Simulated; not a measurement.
**CHCl2Si (charge +1): density, localisation and related maps**

```xyz
5

C    -0.1938    0.3585   -0.1791
Cl    0.3594    0.4028   -1.7586
Cl   -0.4567   -1.7207    0.6574
Si    0.9680   -0.1912    1.2871
H    -1.2388    0.7154   -0.0488
```

Geometry: PBE-D3(BJ)/def2-SVP.

Method: isolated molecule in a Gaussian basis; Kohn-Sham density functional theory, functional PBE0.

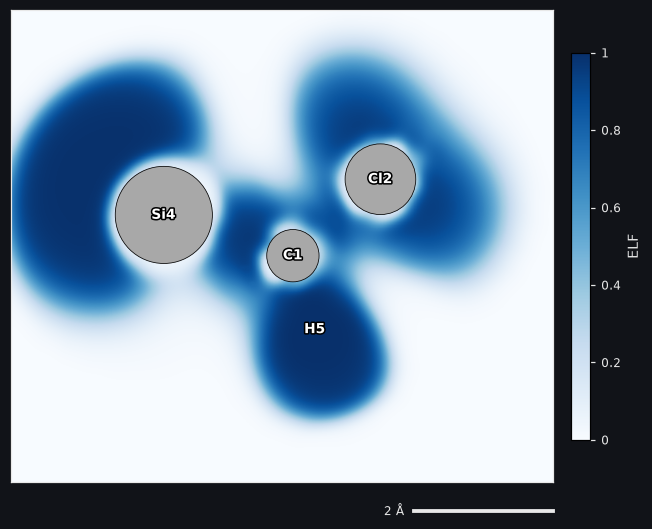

Figure 1. ELF on the plane of atoms Cl2, C1 and Si4. Grey discs cover the atomic cores.

What do the fields say about this system?

Answer. Atoms in the plane: C, Cl, Si and H. C–Cl (1.67 Å): the ELF peaks at about 0.90 between the atoms: a covalent bond. C–Si (1.95 Å): the ELF peaks at about 0.95 between the atoms, as expected for a shared electron pair. C–H (1.11 Å): the ELF climbs to about 1 towards the hydrogen, as it does in any bond to H (an ordinary covalent bond to hydrogen). The ELF also peaks beside Cl2 and Si4, away from the bonds: lone-pair regions.

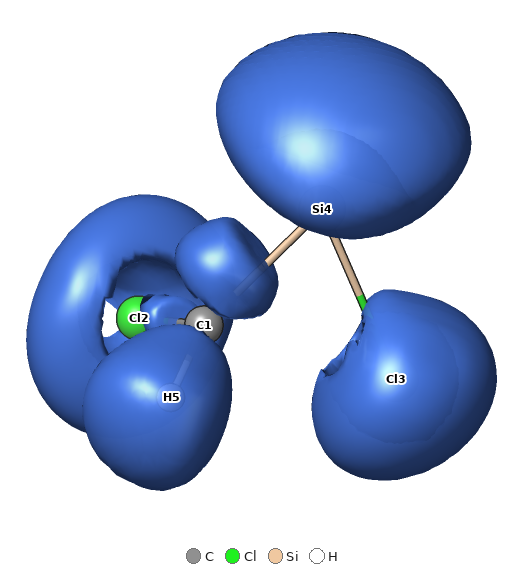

Figure 2. Isosurface of the ELF at 0.8 (blue), seen at a tilt. Only the valence region is drawn (cores and ρ < 0.01 e/Å³ removed).

Identify the bonds, lone pairs and shells in this picture.

Answer. The ELF exceeds this value in one region between bonded C–Cl atoms (shared pairs), one region between bonded C–Si atoms (shared pairs), one region around a hydrogen nucleus, one ring or bowl of non-bonding electrons around Cl, one lobe on Si, pointing away from the bonds (lone pairs) and one region wrapped around Cl (its lone pairs, merged into a ring or cap).

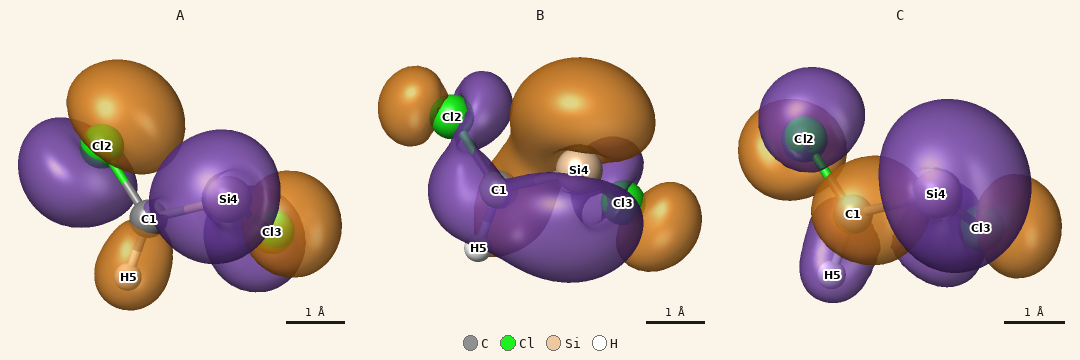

Figure 3. Three frontier orbitals at ±0.1 Å⁻³ᐟ² (orange and purple are the two phases), in no order.

Order the three orbitals by energy and name them.

Answer. A is the HOMO−1 (−14.92 eV). It lies mainly on Cl2 (about 50 %), Cl3 (about 20 %), Si4 (about 20 %) and C1 (about 5 %); largely a combination of lone pairs on Cl2 and Cl3. C is the HOMO (−13.54 eV). Its weight (Hirshfeld) is mainly on Si4 (about 40 %), Cl2 (about 20 %), C1 (about 20 %) and Cl3 (about 15 %). B is the LUMO (−8.94 eV). By Hirshfeld shares it lies mainly on Si4 (about 50 %), C1 (about 20 %), Cl3 (about 15 %) and Cl2 (about 10 %).

What is the HOMO–LUMO gap?

Answer. 4.60 eV between the orbital energies.

Cost: the run behind this (5 atoms in its input) took 11 s of wall time on one thread of Intel Xeon Platinum 8259CL (Skylake/Cascade Lake). Launch command: `dft run input.yaml --threads 1 --pin off --max-ram 2610MiB --events-out events.jsonl --progress --plain --runs-dir runs`. The host was shared with other jobs. The program was a development build.
